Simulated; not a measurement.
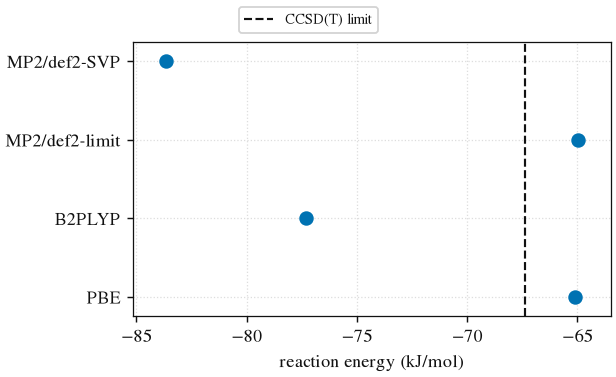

Electronic reaction energy of C₂H₆ClIn (ClC[CH2][InH2]) + CH₅AlOS (C[S][AlH][OH]) → CH₆AlInOS (C[S][AlH][O][InH2]) + C₂H₅Cl (CCCl) (SMILES in brackets) at several levels (functionals in def2-TZVPP unless a basis is named), isolated molecules at PBE0-D4 triple-zeta geometries, minima by their frequencies, no zero-point or thermal terms. The line is frozen-core CCSD(T) at the basis limit (MP2 extrapolated from triple and quadruple zeta, plus CCSD(T) less MP2 in a smaller set). B2PLYP holds a correlation term that converges slowly with the basis, so part of the distance to the limit is basis error. No dispersion term is added to B2PLYP. The distance of MP2/def2-SVP to the limit includes basis error. Core potentials past Kr.

What do zero-point energy and temperature add?

Zero-point change 2.8 kJ/mol; at 298.15 K and 1 bar the CCSD(T) limit plus thermal terms gives an enthalpy of reaction of −63.2 and a free energy of −72.3 kJ/mol (harmonic PBE0-D4 modes, ideal gas).

Which level comes closest to the line (CCSD(T) limit), and which misses most?

Closest PBE (−65.1 kJ/mol), against −67.4 kJ/mol; farthest MP2/def2-SVP (−83.7 kJ/mol).

Note: outer-core shells are correlated without core-valence functions, which makes the correlated values less sure; spin-orbit coupling is left out, and with In it can shift these values; one conformer of each flexible molecule.
